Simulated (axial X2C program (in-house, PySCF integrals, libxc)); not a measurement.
# Relativistic diatomic calculation, with input and output: INb

System: INb, single determinant with M_S = 2 and |Λ| = 1.
Method: PBE0, spin-free X2C-1e, I dyall-cv3z, Nb dyall-cv3z (cores contracted) (axial X2C program (in-house, PySCF integrals, libxc)).

Summary:

- outcome: converged
- bond length rₑ: 2.641 Å
- ωₑ: 224.8 cm⁻¹
- energy at the minimum: −10934.51970 hartree
- depth below the fragments: 3.29 eV
- largest ⟨S²⟩ along the curve: 6.03
- hardware: 1 thread of INTEL XEON PLATINUM @ 2.30GHz (Emerald Rapids), 24 GiB of memory available, shared host
- wall time: 11 s
- peak memory: 0.9 GiB

Remarks:

To bear in mind: 5 of the 10 points asked for were kept.

Input:
```
{"zs": [53, 41], "q": 0, "bas": ["dyall-cv3z", "dyall-cv3z"], "levels": ["PBE0", "HF", "TPSS"], "cc": true, "r0": 2.8, "thr": -1.0, "nmax": 90, "npts": 10, "nst": 2, "ntry": 6}
```

The line is the task of a batch: nuclear charges, charge, bases, the levels to run, a first guess of the distance and further settings. This report covers PBE0 without spin-orbit coupling. The log is that of the reference distance 2.657 Å.

Launched within a batch (the task file carries these settings):
```bash
python <driver script> task.json out
```

The program's output:
```
spin-free X2C-1e  PBE0
basis functions 278  fitting functions 1331  grid points 5802
iter        total energy     max residual
   1     -10934.464784450     1.19e+00
   2     -10934.519639935     1.38e-03
   3     -10934.519649877     1.07e-03
   4     -10934.519651910     2.22e-04
   5     -10934.519652577     1.79e-04
   6     -10934.519652781     4.23e-05
   7     -10934.519652795     1.22e-05
   8     -10934.519652799     7.53e-06
converged
one-electron -15891.57164748  Coulomb 4826.88428446  exact exchange -74.54275076  xc functional -228.07165393  nuclear repulsion 432.78211492
```

The points of the curve:

| R (Å) | E (hartree) | dipole (D; origin at the first atom, positive when the second is positive) | highest filled (eV) | lowest empty (eV) |
| --- | --- | --- | --- | --- |
| 2.498 | −10934.515144 | 3.51 | −5.02 | −2.69 |
| 2.577 | −10934.518892 | 3.86 | −5.16 | −2.78 |
| 2.657 | −10934.519653 | 4.22 | −5.28 | −2.88 |
| 2.750 | −10934.517806 | 4.66 | −5.42 | −2.98 |
| 2.843 | −10934.513905 | 5.12 | −5.54 | −3.08 |

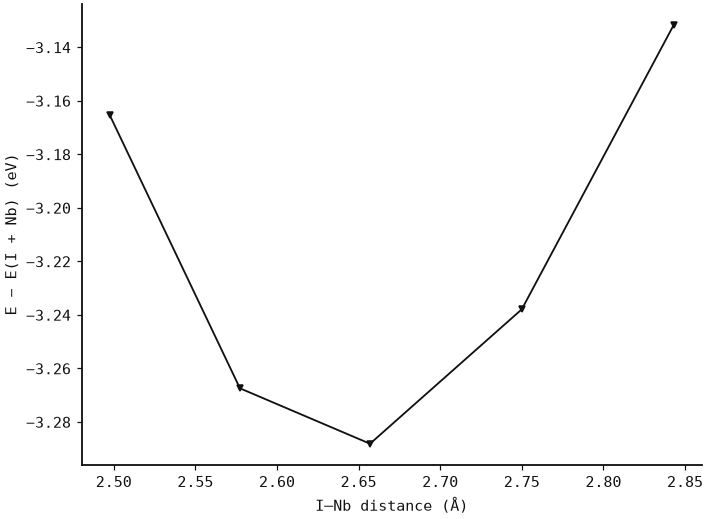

Fig. 1: Energy at 5 bond lengths, for one set of occupations held fixed; the line joins the points. A polynomial of degree 3 through 5 points gives rₑ = 2.641 Å, ωₑ = 224.8 cm⁻¹ and Bₑ = 0.04506 cm⁻¹. The minimum lies 3.29 eV below I + Nb, each computed as one determinant at the same level.

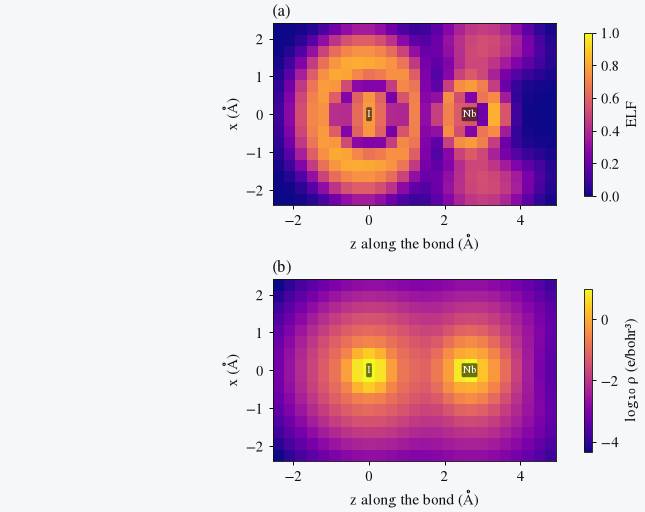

Fig. 2: (a) electron localisation function; (b) electron density on a logarithmic scale, in a plane that holds the axis, at 2.66 Å, on points 0.3 Å apart (one half computed, the other mirrored); the structure near the nuclei is finer than these points.

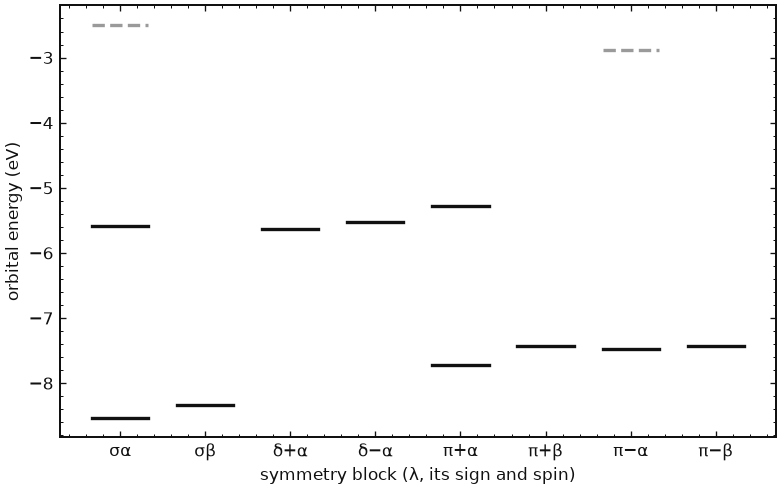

Fig. 3: Orbital energies near the frontier at 2.66 Å, filled (solid) and empty (dashed); a label such as π−α means λ = −1 and α spin. The highest filled orbital (π+α; 73 % Nb d, 17 % I p) lies at −5.28 eV, the lowest empty one (π−α; 82 % Nb d, 8 % I p) at −2.88 eV.
